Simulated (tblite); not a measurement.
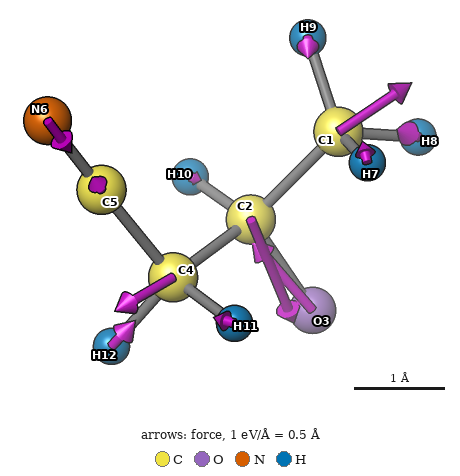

Starting geometry of C₄H₆NO (multiplicity 2) with the computed forces as purple arrows. A ball-and-stick model, seen from a free direction.

Computed with GFN2-xTB geometry optimisation, gas phase (tblite). 

> Is this structure relaxed? If not, where do the atoms go?

It isn't relaxed: the largest force vector, on C2, is 3.31 eV/Å. The final displacements have little in common with the starting forces (cosine between the two patterns 0.20). The largest move after the best rigid fit is that of H9, 0.59 Å. By element the largest moves are H 0.59 Å, N 0.31 Å, C 0.15 Å, O 0.09 Å. Near-neighbour distances that change, for instance: C2–O3 1.403 → 1.303 Å, C2–C4 1.505 → 1.569 Å, C1–C2 1.485 → 1.547 Å, C1–H8 1.123 → 1.086 Å. Bond angles that change, for instance: C1–C2–H10 111.6° → 103.7°, C1–C2–O3 109.5° → 116.0°, O3–C2–C4 108.4° → 113.8°. Among other motions, groups turn about C1–C2 by about 30°. The energy falls by 9.58 kcal/mol in 77 geometry steps.

Cost: the GFN2-xTB geometry optimisation behind this (12 atoms in its input) took 0.25 s of wall time on one thread of Arm Neoverse V2, with a peak memory of 0.18 GiB. The host was shared, so the time is rough.
